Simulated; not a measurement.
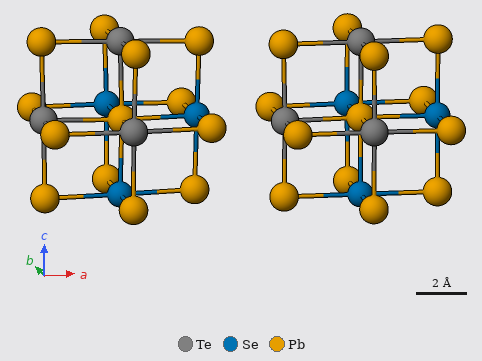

Two geometries of crystalline Te20Se12Pb32 (a generated structure, set up in P1), drawn at one scale. One is the start of a relaxation, the other its converged end. Style: ball-and-stick. Shown: the atoms within 5.0 Å of the atom that moves most (axes of the cell of the calculation), slightly off an axis.

Theory: DFT, PBEsol, PAW, plane waves. Settings: plane-wave cutoff 420 eV; k-point mesh 1 × 1 × 1; mesh shifted by (0.25, 0.25, 0.25); no spin polarisation; cell relaxed at fixed shape; force threshold 0.03 eV/Å; at most 80 steps.

Q: Which of the two is the end point?

A: The left one is the relaxed one. After 3 geometry steps the energy has fallen by 19.4 meV per atom. The largest force component goes from 0.65 to 0.023 eV/Å. Pressure: 0.44 GPa at the start and −0.04 GPa at the end. The largest moves relative to the cell, 0.16 Å, are those of Pb atoms. By element the largest moves are Pb 0.16 Å, Se 0.09 Å, Te 0.06 Å. The volume changes by +0.5 %, with a = b = c 12.622 → 12.641 Å (+0.2 %). Some distances before and after: Pb–Te 3.116 → 3.244 Å, Pb–Se 3.191 → 3.087 Å, Pb–Se 3.171 → 3.070 Å, Pb–Te 3.160 → 3.252 Å. Bond angles that change, for instance: Te–Pb–Te 91.0° → 87.2°, Se–Pb–Se 89.9° → 93.1°, Te–Pb–Se 178.7° → 176.2°. The space group stays P1 (No. 1). The run took 5.9 s on 1 × NVIDIA GB200 with 8 threads of Arm Neoverse-V2, peak memory 2.2 GiB.
